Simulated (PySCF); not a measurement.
## Electronic structure of C3H17BN2Si2 in real space

Input file:

```
{"job": {"kind": "nmr", "xc": "PBE0", "basis": "pcSseg-1"}, "charge": 0, "multiplicity": 1}
C      3.927145     0.172258     0.286002
N      2.592799     0.313503     0.826894
C      1.552743     0.023158    -0.147245
C      0.163838     0.122753     0.473429
B     -1.017553    -0.133113    -0.621403
Si    -1.138383    -2.002991    -1.255529
N     -2.450014     0.171937     0.225915
Si    -2.975129     1.887056     0.247873
H      4.056379     0.898908    -0.517013
H      4.655425     0.384945     1.067676
H      4.130584    -0.829797    -0.125380
H      2.482894    -0.312212     1.621583
H      1.679479    -0.977840    -0.600936
H      1.648668     0.759497    -0.951383
H      0.086675     1.111766     0.938847
H      0.112146    -0.605836     1.293990
H     -1.001335     0.690966    -1.489910
H     -1.084653    -3.014910    -0.173208
H     -0.166682    -2.485698    -2.245333
H     -2.459858    -2.312055    -1.869376
H     -3.152706    -0.426986    -0.197541
H     -2.273141    -0.201032     1.153895
H     -3.489682     2.149245    -1.090487
H     -1.839134     2.698014     0.651882
H     -4.051440     1.942610     1.245728
```

Run with:

```sh
OMP_NUM_THREADS=1 python probes_run.py task.json out
```

Geometry: GFN2-xTB.

Theory: PBE0/pcSseg-1, SCF density, gas phase, non-relativistic (PySCF).

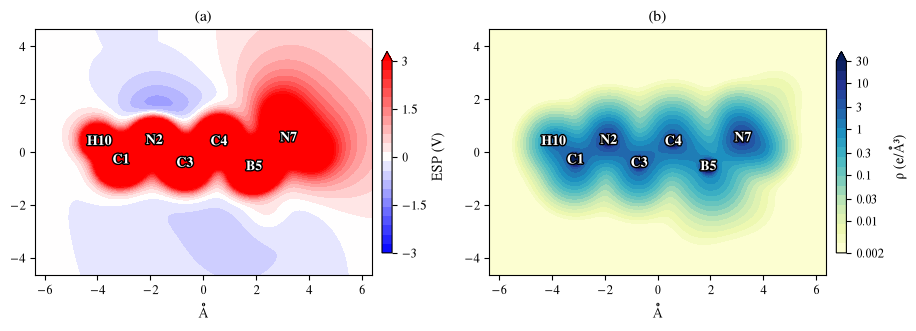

Figure 1. (a) electrostatic potential; (b) total electron density on the plane of atoms C1, N2 and C3.

### Read the bonding off the picture.

- The section cuts through C, N, B and H sites.
- C–N (1.45 Å): ρ is about 1.9 e/Å³ halfway.
- C–C (1.52 Å): the density is about 1.6 e/Å³ at the midpoint.
- C–B (1.63 Å): ρ is about 1.3 e/Å³ halfway.
- B–N (1.69 Å): the density is about 1 e/Å³ at the midpoint.
- In this plane, outside the dense part of the molecule, the potential is most negative (−1.1 V) near H12, which lies off the plane.

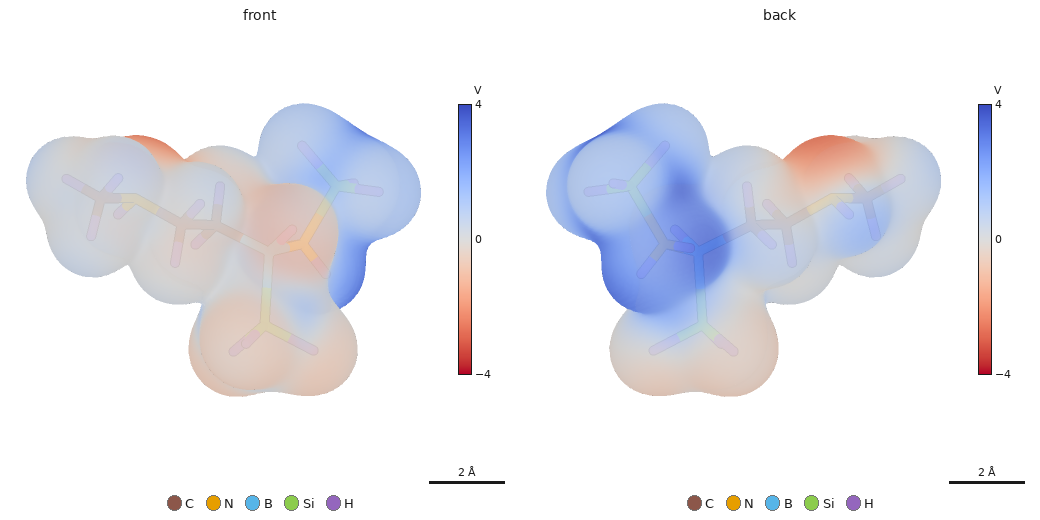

Figure 2. The electrostatic potential painted on the density surface at 0.004 e/bohr³, seen from the front and from behind; the colour scale runs from red (negative) to blue (positive).

### Which sites attract a positive test charge, and which a negative one?

A positive charge is drawn to the negative regions and a negative charge to the positive ones. The most negative region (about −2.4 V) lies over N2, the most positive (about +3.1 V) over Si8, H21 and H22. N2 is a likely acceptor of a hydrogen bond.

### What dipole moment does the calculation give?

Its dipole moment is 4.76 D.

Timing: the PBE0/pcSseg-1 NMR shielding run behind this (25 atoms in its input) needed 2.9 min on one thread of Intel Xeon at 2.5 GHz, with a peak memory of 1.1 GiB. The host was shared with other jobs.
